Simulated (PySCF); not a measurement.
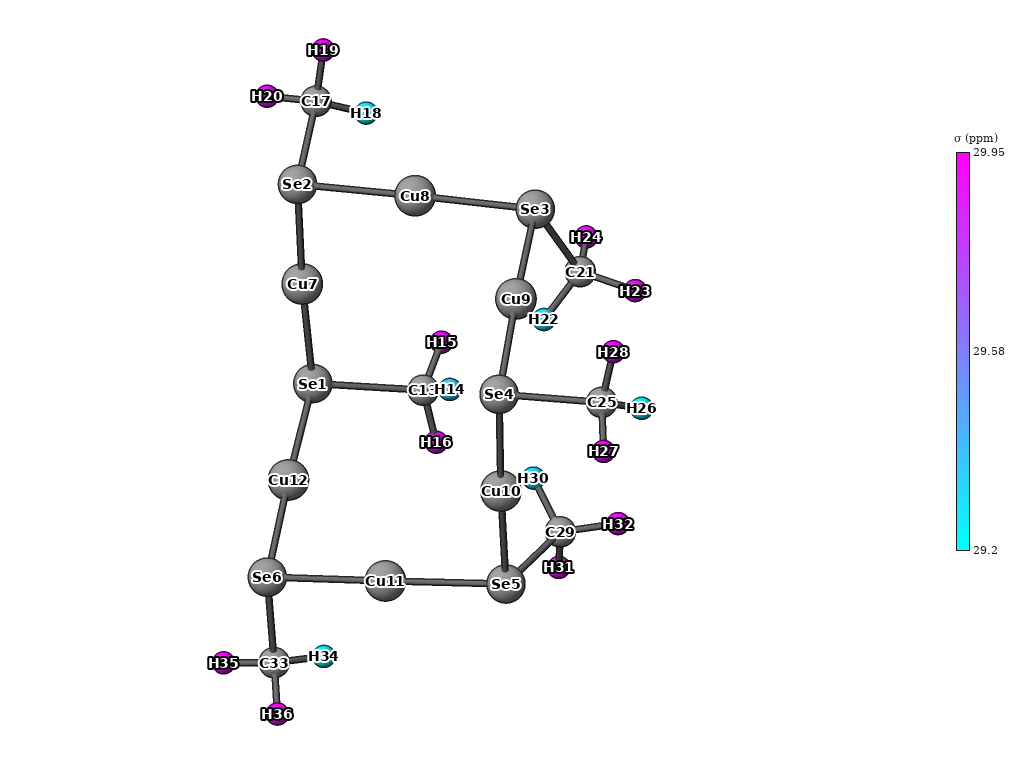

Atoms are coloured by their isotropic NMR shieldings (H only, the others grey). Charge 0, singlet. Computed geometry: GFN2-xTB optimisation. No frequency run is at hand to confirm it as a minimum. Level of theory: GIAO KT3/pcSseg-1 NMR shielding, non-relativistic, gas phase (PySCF 2.14.0).

Give the isotropic NMR shieldings of the H atoms atom by atom.

```csv
atom,σ (ppm)
H14,29.34
H15,29.90
H16,29.90
H18,29.25
H19,29.92
H20,29.91
H22,29.30
H23,29.89
H24,29.88
H26,29.25
H27,29.92
H28,29.91
H30,29.31
H31,29.90
H32,29.89
H34,29.25
H35,29.92
H36,29.92
```

The geometry is semi-empirical. Around Cu, Se such bond lengths and angles can be off by a tenth of an ångström or more and by several degrees, and values that hang on the shape move with them.

The KT3/pcSseg-1 NMR shielding run behind this (36 atoms in its input) took 62 s of wall time on 2 threads of Arm Neoverse V1, with a peak memory of 1.1 GiB. The host was shared with other jobs, which can slow a run.
